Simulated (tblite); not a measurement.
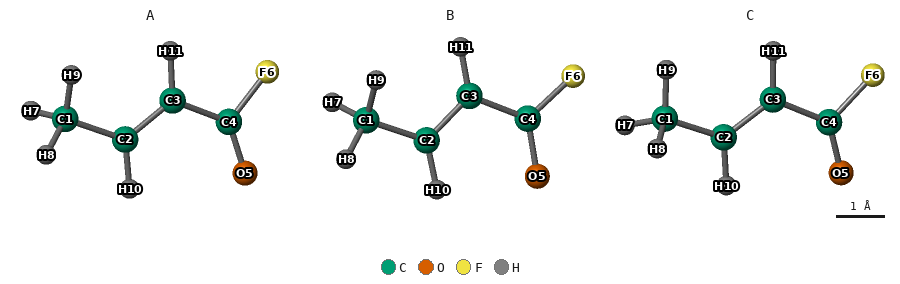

3 geometries from one relaxation of C4H5FO, in shuffled order. Style: ball-and-stick. Shown at a tilt.

Level of theory: GFN2-xTB geometry optimisation, gas phase (tblite). 

Order the frames from highest to lowest energy.

B, A, C. They are steps 0, 30, 67, at +0.387 eV, +0.023 eV relative to the last. H7 moves most after the best rigid fit: 0.52 Å. Largest moves by element: H 0.52 Å, O 0.27 Å, F 0.22 Å, C 0.12 Å. Among the contacts that change: C4–O5 1.256 → 1.186 Å, C1–H9 1.116 → 1.087 Å, C1–H7 1.107 → 1.090 Å, C3–C4 1.468 → 1.452 Å. Among the angles between lasting bonds that change: C3–C4–O5 121.3° → 130.3°, C3–C4–F6 119.0° → 110.8°, C1–C2–C3 118.3° → 124.8°. Groups turn about C1–C2 by about 40°. The energy falls by 0.387 eV in 67 geometry steps.

The GFN2-xTB geometry optimisation behind this (11 atoms in its input) took 0.2 s of wall time on one thread of Arm Neoverse V2, with a peak memory of 0.18 GiB. The host was shared with other jobs, which can slow a run.
